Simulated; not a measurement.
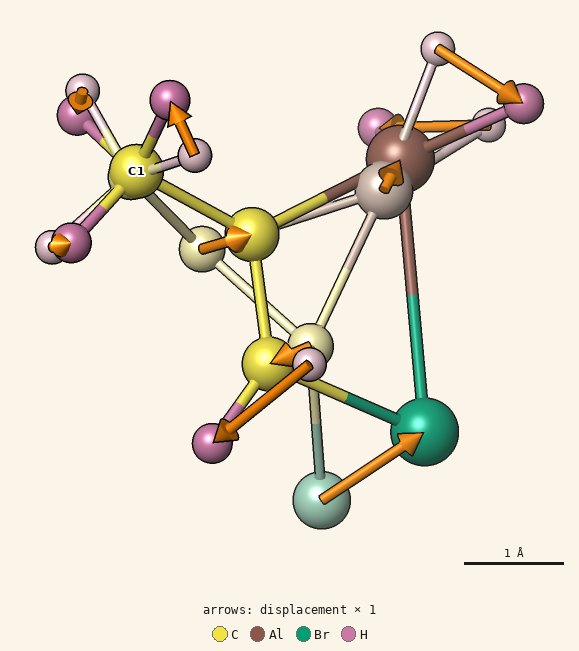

A relaxation of C3H6AlBr. The starting structure is drawn faded, the final one solid; orange arrows show the displacements, at their true length. The two geometries are superimposed by the best rigid fit.

A ball-and-stick model, seen at a tilt.

The run was meant to prepare an end point of a later path (hydrogen shift) calculation, from a guessed geometry; whether the relaxed structure still is that end point isn't judged here.

These are results of RKS B3LYP-D4/def2-SVP, not measurements. Settings: no spin polarisation; force threshold 0.02 eV/Å; at most 50 steps.

Question: What happened in the run?

Answer: The atom that moves furthest after the best rigid fit is an H atom (1.39 Å). By element the largest moves are H 1.39 Å, Br 1.30 Å, C 0.74 Å, Al 0.43 Å. Some distances before and after: Al–C 1.898 → 2.701 Å, Al–Br 3.250 → 2.792 Å, C–C 1.545 → 1.331 Å, Al–H 1.634 → 1.585 Å. Bonds break, among them: Al–C (1.90 → 2.70 Å). Among the angles between lasting bonds that change: H–Al–H 52.2° → 121.5°, Al–C–C 64.1° → 107.1°, C–Al–H 146.1° → 118.6°. The energy falls by 528.2 kJ/mol in 24 accepted moves (27 points after the start). Largest force component: 3 eV/Å at the start, 0.0021 eV/Å at the end. The line search rejected the trial steps at points 12, 22, 24 of the run, counted from 0. The run took 62 s on 2 threads of Intel(R) Xeon(R) 6975P-C (Granite Rapids) (shared host), peak memory 0.34 GiB.
